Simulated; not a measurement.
# V3Sn: one candidate structure

Aim: relax V3Sn from this start, BiF3 (D0_3) type (Fm-3m, No. 225), and see where it ends.

Computed with an electronic-structure code (DFT PBE, scalar-relativistic, plane waves, PAW, unless a step's input says otherwise).

1 further run of the same task is left out (it didn't finish).

## Step 1: Starting point

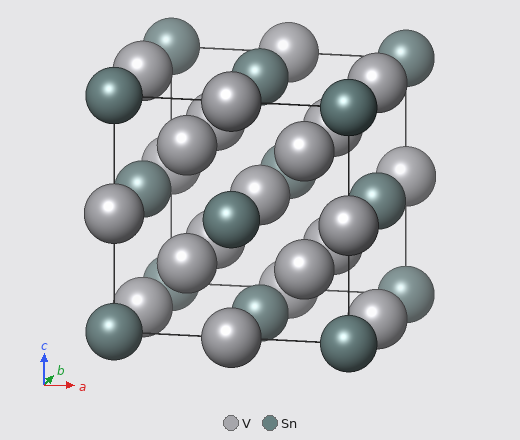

The starting structure, seen slightly off an axis (vanadium grey, tin teal). Atoms on the faces are drawn again on the opposite ones. The cell drawn here is the conventional one.

Coordinates:

```xyz
4
Lattice="0.0000 3.2244 3.2244 3.2244 0.0000 3.2244 3.2244 3.2244 0.0000" Properties=species:S:1:pos:R:3 pbc="T T T"
V     3.2244    3.2244    3.2244
V     1.6122    1.6122    1.6122
V     4.8366    4.8366    4.8366
Sn    0.0000    0.0000    0.0000
```

## Step 2: Quick check of gap, pressure and forces

Contents of input.yaml:

```yaml
crystal:
  lattice:
    - [0.0, 3.2243967663, 3.2243967663]
    - [3.2243967663, 0.0, 3.2243967663]
    - [3.2243967663, 3.2243967663, 0.0]
  atoms:
    - { symbol: V, position: [0.5, 0.5, 0.5], spin: 2.0 }
    - { symbol: V, position: [0.25, 0.25, 0.25], spin: 2.0 }
    - { symbol: V, position: [0.75, 0.75, 0.75], spin: 2.0 }
    - { symbol: Sn, position: [0.0, 0.0, 0.0] }
basis:
  ecutwfc: 420
kpoints:
  mp_grid: { grid: [6, 6, 6] }
hamiltonian:
  xc: pbe
scf:
  occupations: { method: gaussian, width: 0.1 }
  lower_state_search: "off"
output:
  forces: true
  stress: true
  eigenvalues: true
  populations: true
magnetization:
  spin_polarized: true
```

Launch:

```
$ dft run input.yaml --threads 1 --pin off --max-ram 2560MiB --backend cpu --events-out ev --progress --plain --runs-dir out
```

The log of the run:

```text
[... 50 lines left out ...]
SCF 1 converged in 19 iterations: F = -14761.041156 eV  dr2 = 6.61e-8
SCF converged after 19 iterations
Magnetization: 1.4416 μB (27.2208 up, 25.7792 down)
Absolute magnetization: 2.7008 μB (∫|ρ↑−ρ↓|, with the PAW one-centre terms)
Spin contamination: 0.1754 ħ² per cell (⟨S²⟩ above its minimum at these occupations)
Per-site moments (μB) at R_I (Å): [(-0.5797995796053061, 1.1518689234921806), (0.9150831930083683, 1.1518689234921806), (0.9150831930083683, 1.1518689234921806), (-0.006070465928380545, 1.1518689234921806)]
Free energy (F): -14761.041156 eV
Harris-Foulkes:  -14761.041156 eV  (|F-HF|=6.02e-8)
Internal energy: -14761.023258 eV  (E = F + TS)
E sigma→0 (E₀):  -14761.032207 eV
Entropy (-TS):   -0.017898 eV (-4.474 meV/atom)
Fermi energy:    14.510156 eV
--- Per-component energies (eV) ---
  E_band       = -548.961965
  E_kinetic    = 1189.727754
  E_local      = -3622.653008  (includes V_loc(G=0)·N_el)
  E_nonlocal   = -165.145815
  E_hartree    = 1796.827064
  E_xc         = -770.116549
  E_vxc        = -587.518215  (∫ρ·V_xc dr)
  E_paw        = -7480.008293  (= ΣΔE_a)
  E_vpaw       = -957.028711  (= ΣTr[D̂ρ^β])
  E_aug_tail   = 0.000797  (compensation charges beyond the density's cutoff)
  E_ewald      = -5709.655208
  E_smearing   = -0.017898  (= −TS)
  E_closure    = 0.000000  (closes the sum)
  Σ components = -14761.041156   (vs F -14761.041156, Δ=0.00e0)
--- Forces (eV/Å), atoms counted from 1 ---
  atom   1  V      0.00000000    -0.00000000    -0.00000000
  atom   2  V     -0.00000000     0.00000000    -0.00000000
  atom   3  V     -0.00000000    -0.00000000     0.00000000
  atom   4  Sn    -0.00000000     0.00000000     0.00000000
  max |Σ_I F_I| component: 9.25e-17 eV/Å
--- Stress (GPa, compression-positive) ---
      -10.984376       0.000000      -0.000000
        0.000000     -10.984376      -0.000000
       -0.000000      -0.000000     -10.984376
  P = ⅓ Tr σ = -10.9844 GPa (-109.844 kbar)
--- Band table (eV; the first three rows and the last of 32) ---
  k-point 0 ↑: bands = ["-49.9003", "-49.8799", "-49.0354", "-23.7708", "-23.7708", "-23.7708", "-23.7228", "-23.7228", "-23.7228", "-22.8672", "-22.8672", "-22.8672", "-6.4763", "-6.4763", "-6.4763", "-6.4241", "-6.4241", "4.9322", "11.7552", "11.7552", "11.7552", "12.5527", "12.5527", "14.0567", "14.0567", "14.0567", "15.6041", "15.6041", "15.6041", "16.0980", "16.0980", "16.4312", "16.4312", "16.9182", "18.8430", "18.8430"]
  k-point 1 ↑: bands = ["-49.8986", "-49.8810", "-49.0360", "-23.7736", "-23.7690", "-23.7690", "-23.7262", "-23.7262", "-23.7197", "-22.8685", "-22.8656", "-22.8656", "-6.4779", "-6.4759", "-6.4759", "-6.4230", "-6.4230", "5.2121", "11.2485", "11.7102", "11.7102", "12.8012", "12.8012", "13.8748", "13.9678", "13.9678", "15.0373", "15.2842", "15.2842", "16.1965", "16.1965", "16.3779", "16.3779", "17.3240", "18.7454", "18.9591"]
  k-point 2 ↑: bands = ["-49.8943", "-49.8843", "-49.0371", "-23.7681", "-23.7643", "-23.7643", "-23.7342", "-23.7342", "-23.7256", "-22.8704", "-22.8625", "-22.8625", "-6.4812", "-6.4751", "-6.4751", "-6.4207", "-6.4207", "5.9344", "10.1023", "11.7043", "11.7043", "13.2637", "13.2637", "13.4543", "13.8169", "13.8169", "14.6164", "14.7887", "14.7887", "16.1428", "16.1428", "16.3408", "16.3408", "17.1214", "17.9573", "19.1038"]
  k-point 15 ↓: bands = ["-49.6176", "-48.9913", "-48.9884", "-23.4996", "-23.4885", "-23.4679", "-22.8940", "-22.8484", "-22.8363", "-22.8194", "-22.8085", "-22.8044", "-6.4832", "-6.4750", "-6.4710", "-6.4314", "-6.4247", "6.9186", "10.2757", "11.2675", "11.7046", "13.0174", "13.5878", "13.7779", "13.9973", "14.6101", "14.9313", "14.9957", "15.6103", "15.8738", "15.9439", "16.1325", "16.4145", "16.9446", "16.9808", "17.0396"]
--- Löwdin populations: 4 sites ---
  site symbol       q [e]    m [muB]
     0      V     12.7308    -0.7230
     1      V     12.5820     1.0784
     2      V     12.5820     1.0784
     3     Sn     14.6277    -0.0338
  spilling = 0.009007 (of n_electrons = 53.000000)
```

It took 10 s on 1 thread of Arm Neoverse V2, shared host; peak memory 0.37 GiB.

By site:

| atom | moment in the atom's sphere (μB) | Löwdin electrons |
| --- | --- | --- |
| V1 | -0.58 | 12.73 |
| V2 | 0.92 | 12.58 |
| V3 | 0.92 | 12.58 |
| Sn4 | -0.01 | 14.63 |

The Löwdin counts miss 0.48 of the 53 electrons, which the atomic orbitals do not span, so they are no charges.

The probe gives pressure -11.0 GPa, largest force 0.00 eV/Å, gap on this mesh none (metal). With stress or forces this large, a rough relaxation on a coarse mesh goes ahead of the careful one.

## Step 3: Rough relaxation on the coarse mesh

input.yaml: that of step 2 with these lines changed.

```diff
@@ -6,5 +6,5 @@
   atoms:
-    - { symbol: V, position: [0.5, 0.5, 0.5], spin: 2.0 }
-    - { symbol: V, position: [0.25, 0.25, 0.25], spin: 2.0 }
-    - { symbol: V, position: [0.75, 0.75, 0.75], spin: 2.0 }
+    - { symbol: V, position: [0.5, 0.5, 0.5], spin: -0.64 }
+    - { symbol: V, position: [0.25, 0.25, 0.25], spin: 1.01 }
+    - { symbol: V, position: [0.75, 0.75, 0.75], spin: 1.01 }
     - { symbol: Sn, position: [0.0, 0.0, 0.0] }
@@ -26 +26,6 @@
   spin_polarized: true
+relax:
+  adjacent_minimum: "off"
+  f_tol: 0.04
+  max_steps: 70
+  cell: { stress_tol: 0.4 }
```

Launch:

```
$ dft run input.yaml --threads 1 --pin off --max-ram 2560MiB --backend cpu --events-out ev --progress --plain --runs-dir out
```

The log of the run:

```text
Warning: RAYON_NUM_THREADS=1 ignored (pool sized by the plan → 1); use --threads N
Engine: dft, aarch64-unknown-linux-gnu
Pseudopotentials: kind: paw
Pseudopotential: V, paw, valence charge 13, recommended cutoff 420 eV (normal), V.paw
Pseudopotential: Sn, paw, valence charge 14, recommended cutoff 420 eV (normal), Sn.paw
Functional definition: PBE
  parameter kappa = 0.804
  parameter beta = 0.06672455060314922
  exchange = pbe_x(kappa = kappa, mu = beta*pi^2/3)
  correlation = pbe_c(beta = beta)
Crystal: 4 atoms, lattice volume = 67.046 Å³
Basis set: ecut = 420 eV, 1363 PW (Γ), exchange–correlation on 64×64×64 points (8 copies of the dense FFT grid, shifted against one another)
Bands: 34, of which v1, the nominal top of the filled ones, is band 27 counted from 1 (26 counted from 0)
Symmetry: 48 space group operations
Space group: Fm-3m (ITA 225), of the structure as read, at distance tolerance 4.1e-5 Å
Magnetic group: BNS 225.116 (UNI 1618), of the structure as read, at distance tolerance 4.1e-5 Å
k-points: 16 of 216
Non-local potential: V, projectors of the file, l = 0: 3, l = 1: 2, l = 2: 3, l = 3: 1
Non-local potential: Sn, projectors of the file, l = 0: 2, l = 1: 2, l = 2: 2, l = 3: 2
PAW form: soft (Blöchl's): semilocal exchange-correlation on the pseudo side does not see the compensation charge
PAW one-centre angular grid: V, 590 points (default); XC on 64 Gauss nodes
PAW one-centre angular grid: Sn, 590 points (default); XC on 64 Gauss nodes
Initial density: superposition of atomic densities (chi_scale 0.1, normalization cell)
Starting moments: Σ|m| = 2.66 μB on 3 of 4 sites
Initial wavefunctions: pseudopotential atomic-orbital guess
Functional: x = pbe(κ = 0.804, μ = 0.2195149727645171), c = pbe(β = 0.06672455060314922)
SCF iter   1: F=—  HF=-14761.478466 eV  |F-HF|=—  |Δ(HF+E_count)|=         —  Δρ=3.76e-2 (↑3.76e-2 ↓2.42e-2)  dr2=1.89e0  dr2_m=1.75e-1  M=1.233 μB ∫|m|=2.230 μB  β_m=0.30  ethr=3.10e-3  ⟨swp⟩=5.3  Hψ=3816  notcnv=0
preconditioner: auto → Kerker (q_TF=auto, 2.623 Å⁻¹)  [metal: Δε(μ)=0.045 eV  Ē_g=9.791 eV  σ=0.100 eV  W_gap=0.24  n_scr=14 (ndim 8)  ℏωp=24.4 eV  f_vac=0.000  D(μ)=3.75/eV (n_scr^D=26)]
spin=Collinear: Kerker preconditioning applied to the charge; magnetization (m = ρ↑ − ρ↓) channel mixes plain (no charge-response kernel on spin).
SCF iter   2: F=—  HF=-14761.213271 eV  |F-HF|=—  |Δ(HF+E_count)|=   2.65e-1  Δρ=2.28e-2 (↑1.75e-2 ↓2.28e-2)  dr2=8.33e-1  dr2_m=5.92e-2  M=1.352 μB ∫|m|=2.334 μB  β_m=0.30  ethr=3.10e-3  ⟨swp⟩=2.0  Hψ=1533  notcnv=0  defer=50
SCF iter   3: F=—  HF=-14761.136827 eV  |F-HF|=—  |Δ(HF+E_count)|=   7.64e-2  Δρ=1.71e-2 (↑1.71e-2 ↓1.32e-2)  dr2=6.09e-1  dr2_m=2.86e-2  M=1.334 μB ∫|m|=2.376 μB  β_m=0.30  ethr=1.57e-3  ⟨swp⟩=2.0  Hψ=1359  notcnv=0  defer=50
SCF iter   4: F=—  HF=-14761.059513 eV  |F-HF|=—  |Δ(HF+E_count)|=   7.73e-2  Δρ=8.23e-3 (↑6.44e-3 ↓8.23e-3)  dr2=1.23e-1  dr2_m=8.18e-3  M=1.392 μB ∫|m|=2.451 μB  β_m=1.00  ethr=1.15e-3  ⟨swp⟩=2.0  Hψ=1533  notcnv=0  defer=50
SCF iter   5: F=—  HF=-14761.042291 eV  |F-HF|=—  |Δ(HF+E_count)|=   1.72e-2  Δρ=1.79e-3 (↑1.55e-3 ↓1.79e-3)  dr2=1.88e-3  dr2_m=9.27e-4  M=1.418 μB ∫|m|=2.540 μB  β_m=1.00  ethr=2.32e-4  ⟨swp⟩=2.0  Hψ=1627  notcnv=0  defer=51
SCF iter   6: F=—  HF=-14761.040715 eV  |F-HF|=—  |Δ(HF+E_count)|=   1.58e-3  Δρ=1.37e-3 (↑1.37e-3 ↓1.04e-3)  dr2=8.73e-4  dr2_m=4.27e-4  M=1.429 μB ∫|m|=2.588 μB  β_m=1.00  ethr=3.55e-6  ⟨swp⟩=2.0  Hψ=1809  notcnv=0  defer=51
SCF iter   7: F=—  HF=-14761.039919 eV  |F-HF|=—  |Δ(HF+E_count)|=   7.96e-4  Δρ=7.04e-4 (↑6.05e-4 ↓7.04e-4)  dr2=3.08e-4  dr2_m=1.16e-4  M=1.432 μB ∫|m|=2.611 μB  β_m=1.00  ethr=1.65e-6  ⟨swp⟩=2.0  Hψ=1840  notcnv=0  defer=51
SCF iter   8: F=—  HF=-14761.040263 eV  |F-HF|=—  |Δ(HF+E_count)|=   3.44e-4  Δρ=4.32e-4 (↑4.32e-4 ↓2.08e-4)  dr2=6.51e-5  dr2_m=5.83e-5  M=1.434 μB ∫|m|=2.627 μB  β_m=0.30  ethr=5.81e-7  ⟨swp⟩=2.2  Hψ=1696  notcnv=0  defer=51
Mixer restart at iter 8: flushing history
spin-set hold released at iteration 8 (site moments contracting): the magnetisation degrees of freedom join the quasi-Newton model from the next iteration; the mixer history was flushed
SCF iter   9: F=—  HF=-14761.040616 eV  |F-HF|=—  |Δ(HF+E_count)|=   3.53e-4  Δρ=4.43e-4 (↑2.26e-4 ↓4.43e-4)  dr2=5.40e-5  dr2_m=6.60e-5  M=1.434 μB ∫|m|=2.632 μB  β_m=0.65  ethr=1.23e-7  ⟨swp⟩=2.2  Hψ=1384  notcnv=0  defer=51
SCF iter  10: F=—  HF=-14761.041086 eV  |F-HF|=—  |Δ(HF+E_count)|=   4.69e-4  Δρ=9.88e-4 (↑9.88e-4 ↓3.45e-4)  dr2=1.70e-3  dr2_m=7.50e-5  M=1.437 μB ∫|m|=2.645 μB  β_m=0.45  ethr=1.02e-7  ⟨swp⟩=2.0  Hψ=1865  notcnv=0  defer=51  recentre
SCF iter  11: F=—  HF=-14761.041041 eV  |F-HF|=—  |Δ(HF+E_count)|=   4.47e-5  Δρ=3.87e-4 (↑2.72e-4 ↓3.87e-4)  dr2=2.23e-5  dr2_m=6.40e-5  M=1.437 μB ∫|m|=2.652 μB  β_m=0.83  ethr=1.02e-7  ⟨swp⟩=2.0  Hψ=1860  notcnv=0  defer=51
SCF iter  12: F=—  HF=-14761.041142 eV  |F-HF|=—  |Δ(HF+E_count)|=   1.01e-4  Δρ=1.76e-4 (↑1.72e-4 ↓1.76e-4)  dr2=2.20e-5  dr2_m=1.23e-5  M=1.439 μB ∫|m|=2.677 μB  β_m=0.86  ethr=4.21e-8  ⟨swp⟩=2.2  Hψ=1891  notcnv=0  defer=51
SCF iter  13: F=—  HF=-14761.041154 eV  |F-HF|=—  |Δ(HF+E_count)|=   1.13e-5  Δρ=6.32e-5 (↑3.74e-5 ↓6.32e-5)  dr2=5.62e-6  dr2_m=8.83e-7  M=1.441 μB ∫|m|=2.697 μB  β_m=0.93  ethr=4.14e-8  ⟨swp⟩=2.0  Hψ=1731  notcnv=0  defer=51
SCF iter  14: F=—  HF=-14761.041156 eV  |F-HF|=—  |Δ(HF+E_count)|=   1.89e-6  Δρ=1.99e-5 (↑1.33e-5 ↓1.99e-5)  dr2=4.33e-7  dr2_m=1.12e-7  M=1.442 μB ∫|m|=2.700 μB  β_m=0.96  ethr=1.06e-8  ⟨swp⟩=2.0  Hψ=1283  notcnv=0  defer=51
iter 15 did not close the SCF: its close was put off until two iterations running show no level that it waits for move by more than its bar (scf_convergence_deferred on its scf_iter line)
SCF iter  15: F=-14761.041156 eV  HF=-14761.041156 eV  |F-HF|=2.43e-8  |Δ(HF+E_count)|=   3.39e-7  Δρ=4.96e-6 (↑4.96e-6 ↓2.73e-6)  dr2=2.97e-8  dr2_m=3.42e-9  M=1.442 μB ∫|m|=2.701 μB  β_m=0.97  ethr=1.89e-10  ⟨swp⟩=7.4  Hψ=4559  notcnv=0
iter 16 did not close the SCF: its close was put off until two iterations running show no level that it waits for move by more than its bar (scf_convergence_deferred on its scf_iter line)
SCF iter  16: F=-14761.041156 eV  HF=-14761.041156 eV  |F-HF|=3.20e-9  |Δ(HF+E_count)|=   2.61e-9  Δρ=1.62e-6 (↑1.08e-6 ↓1.62e-6)  dr2=3.65e-9  dr2_m=3.99e-10  M=1.442 μB ∫|m|=2.701 μB  β_m=0.95  ethr=5.61e-11  ⟨swp⟩=1.2  Hψ=2746  notcnv=0
SCF iter  17: F=-14761.041156 eV  HF=-14761.041156 eV  |F-HF|=1.15e-9  |Δ(HF+E_count)|=  9.46e-11  Δρ=6.17e-7 (↑6.17e-7 ↓5.40e-7)  dr2=1.24e-9  dr2_m=1.36e-11  M=1.442 μB ∫|m|=2.701 μB  ethr=6.90e-12  ⟨swp⟩=1.0  Hψ=2912  notcnv=0
SCF 1 converged in 17 iterations: F = -14761.041156 eV  dr2 = 1.24e-9
relax step   1: F+E_penalty+E_count = -14761.04115585 eV  Δ(F+E_penalty+E_count) = +0.000e0 eV  max|allowed force component| = 1.850e-17 eV/Å  Δτ_max = 0.0000 Å  P = -10.984 GPa  Ω = 67.046 Å³  (17 SCF iters, dr2 threshold 1.00e-7 eV, accepted)
[... 22 lines left out ...]
relax step   2: F+E_penalty+E_count = -14761.13328927 eV  Δ(F+E_penalty+E_count) = -9.213e-2 eV  max|allowed force component| = 2.475e-16 eV/Å  Δτ_max = 0.0000 Å  P = +11.204 GPa  Ω = 57.711 Å³  energy of the carried Pulay correction = +4.297e-3 eV  (11 SCF iters, dr2 threshold 4.00e-7 eV, accepted)
[... 15 lines left out ...]
relax step   3: F+E_penalty+E_count = -14761.25010216 eV  Δ(F+E_penalty+E_count) = -1.168e-1 eV  max|allowed force component| = 1.342e-16 eV/Å  Δτ_max = 0.0000 Å  P = -1.610 GPa  Ω = 62.075 Å³  energy of the carried Pulay correction = +2.211e-3 eV  (9 SCF iters, dr2 threshold 4.00e-7 eV, accepted)
[... 14 lines left out ...]
relax step   4: F+E_penalty+E_count = -14761.25373989 eV  Δ(F+E_penalty+E_count) = -3.638e-3 eV  max|allowed force component| = 2.475e-16 eV/Å  Δτ_max = 0.0000 Å  P = -0.028 GPa  Ω = 61.429 Å³  energy of the carried Pulay correction = +2.511e-3 eV  (8 SCF iters, dr2 threshold 4.00e-7 eV, accepted)
[... 13 lines left out ...]
relax step   5: F+E_penalty+E_count = -14761.25103411 eV  Δ(F+E_penalty+E_count) = +2.706e-3 eV  max|allowed force component| = 1.943e-16 eV/Å  Δτ_max = 0.0000 Å  P = -0.015 GPa  Ω = 61.429 Å³  stress off target by 1.50e-2 GPa  SCF on the basis re-selected at this cell (its energy is not comparable with the rows above)  (7 SCF iters)
basis re-selected at this cell: Δ(F+E_penalty+E_count) = +2.706e-3 eV, ΔP = +0.013 GPa vs the last step (what re-selecting the basis moved, of the pressure what is left beyond the Pulay correction that the steps carried, after the strain that the cell walked since its last selection, with what the two solves' SCF thresholds leave and, on support functions, any second-order correction that the steps lacked; it is no measure of the basis error at this ecutwfc). The dense FFT grid was sized anew with the basis: this SCF ran on 30×30×30 points, the steps before it on 32×32×32, so part of this shift can come from that change (see relax.cell in the input reference). This SCF's stress stands 1.50e-2 GPa from its target on what of the cell is left free (relax.cell.stress_tol is 4.00e-1 GPa) and its largest allowed force component is 1.94e-16 eV/Å (relax.f_tol is 4.00e-2 eV/Å): within both
SCF converged after 7 iterations
Magnetization: 1.2768 μB (27.1384 up, 25.8616 down)
Absolute magnetization: 1.9979 μB (∫|ρ↑−ρ↓|, with the PAW one-centre terms)
Spin contamination: 0.0726 ħ² per cell (⟨S²⟩ above its minimum at these occupations)
Per-site moments (μB) at R_I (Å): [(-0.3348975373044546, 1.1187581823346224), (0.7089997802211593, 1.118758182334623), (0.7089997802211588, 1.1187581823346224), (-0.00016334012801496353, 1.1187581823346227)]
Free energy (F): -14761.251034 eV
Harris-Foulkes:  -14761.251034 eV  (|F-HF|=2.13e-10)
Internal energy: -14761.232644 eV  (E = F + TS)
E sigma→0 (E₀):  -14761.241839 eV
Entropy (-TS):   -0.018390 eV (-4.598 meV/atom)
Fermi energy:    16.138798 eV
--- Per-component energies (eV) ---
  E_band       = -466.755022
  E_kinetic    = 1198.008263
  E_local      = -3373.016267  (includes V_loc(G=0)·N_el)
  E_nonlocal   = -165.430452
  E_hartree    = 1711.815090
  E_xc         = -773.458853
  E_vxc        = -592.067197  (∫ρ·V_xc dr)
  E_paw        = -7480.513219  (= ΣΔE_a)
  E_vpaw       = -957.880426  (= ΣTr[D̂ρ^β])
  E_aug_tail   = 0.000826  (compensation charges beyond the density's cutoff)
  E_ewald      = -5878.638031
  E_smearing   = -0.018390  (= −TS)
  E_closure    = 0.000000  (closes the sum)
  Σ components = -14761.251034   (vs F -14761.251034, Δ=0.00e0)
--- Forces (eV/Å), atoms counted from 1 ---
  atom   1  V      0.00000000    -0.00000000    -0.00000000
  atom   2  V     -0.00000000     0.00000000     0.00000000
  atom   3  V     -0.00000000    -0.00000000    -0.00000000
  atom   4  Sn    -0.00000000    -0.00000000     0.00000000
  max |Σ_I F_I| component: 5.55e-17 eV/Å
--- Stress (GPa, compression-positive) ---
       -0.014986      -0.000000       0.000000
       -0.000000      -0.014986      -0.000000
       -0.000000      -0.000000      -0.014986
  P = ⅓ Tr σ = -0.0150 GPa (-0.150 kbar)
--- Band table (eV; the first three rows and the last of 32) ---
  k-point 0 ↑: bands = ["-48.1455", "-48.1109", "-47.4735", "-22.0390", "-22.0390", "-22.0390", "-21.9842", "-21.9842", "-21.9842", "-21.3063", "-21.3063", "-21.3063", "-4.9331", "-4.9331", "-4.9331", "-4.8766", "-4.8766", "6.0876", "13.1125", "13.1125", "13.1125", "13.8877", "13.8877", "15.5088", "15.5088", "15.5088", "17.3986", "17.3986", "17.3986", "17.9678", "17.9678", "18.1376", "18.1376", "19.2226"]
[... 3 lines left out ...]
--- Relaxed structure (4 steps of the walk, 4 accepted, 1 SCFs on fresh bases) ---
  F+E_penalty+E_count = -14761.25103411 eV   max|allowed force component| = 1.943e-16 eV/Å   (the final SCF, on the basis selected at the relaxed cell)
  cell:  # Å, volume = 61.4292 Å³
    - [8.311825519453166e-34, 3.1317107283829864, 3.1317107283829864]
    - [3.1317107283829864, 1.0700281378288505e-33, 3.1317107283829864]
    - [3.1317107283829864, 3.1317107283829864, -2.0063027379526383e-34]
  atoms:
    - { symbol: V, position: [0.5, 0.5, 0.5] }
    - { symbol: V, position: [0.25, 0.25, 0.25] }
    - { symbol: V, position: [0.7499999999999999, 0.7499999999999999, 0.7499999999999999] }
    - { symbol: Sn, position: [-2.2165403860024046e-35, 2.1387670391251271e-35, 4.191983396685249e-35] }
--- Löwdin populations: 4 sites ---
  site symbol       q [e]    m [muB]
     0      V     12.7444    -0.4346
     1      V     12.6119     0.8451
     2      V     12.6119     0.8451
     3     Sn     14.5705    -0.0181
  spilling = 0.008705 (of n_electrons = 53.000000)
```

Run time: 33 s. Hardware: 1 thread of Arm Neoverse V2, shared host; peak memory 0.39 GiB.

Relaxation path:

| step | E - E(step 1) (eV/cell) | largest force component (eV/Å) | pressure (GPa) | volume (Å³) |
| --- | --- | --- | --- | --- |
| 1 | 0.0000 | 0.0000 | -10.98 | 67.05 |
| 2 | -0.0921 | 0.0000 | 11.20 | 57.71 |
| 3 | -0.2089 | 0.0000 | -1.61 | 62.08 |
| 4 | -0.2126 | 0.0000 | -0.03 | 61.43 |
| 5 | -0.2099 | 0.0000 | -0.01 | 61.43 |

Step 1 is the start. Step 5 repeats the geometry before it on a plane-wave basis chosen anew for that cell, so its energy need not be comparable with the rows above.

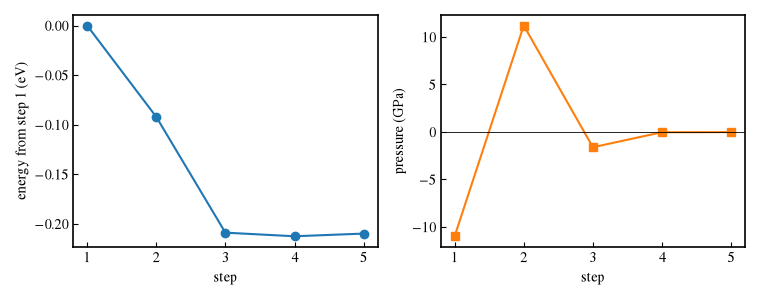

Energy and pressure along the relaxation.

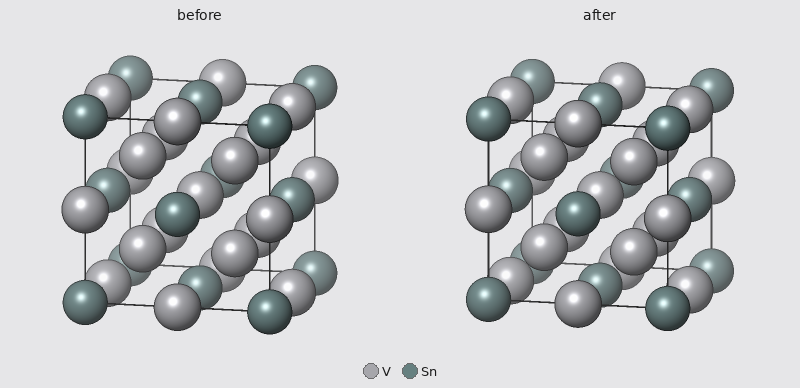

Before and after, at one scale.

Lengths and angles in the start's conventional setting:

|  | before | after | change |
| --- | --- | --- | --- |
| a (Å) | 6.449 | 6.263 | -2.9 % |
| b (Å) | 6.449 | 6.263 | -2.9 % |
| c (Å) | 6.449 | 6.263 | -2.9 % |
| volume (Å³/atom) | 16.76 | 15.36 | -8.4 % |
| shortest distance (Å) | 2.792 | 2.712 | -2.9 % |
| space group (0.01 Å) | Fm-3m | Fm-3m | same |

Forces and stress were held to the start's 48 operations: a distortion of lower symmetry was not tested.

Site by site:

| atom | moment in the atom's sphere (μB) | Löwdin electrons |
| --- | --- | --- |
| V1 | -0.33 | 12.74 |
| V2 | 0.71 | 12.61 |
| V3 | 0.71 | 12.61 |
| Sn4 | 0.00 | 14.57 |

The Löwdin counts miss 0.46 of the 53 electrons, which the atomic orbitals do not span, so they are no charges.

[end of part 1 of 2]
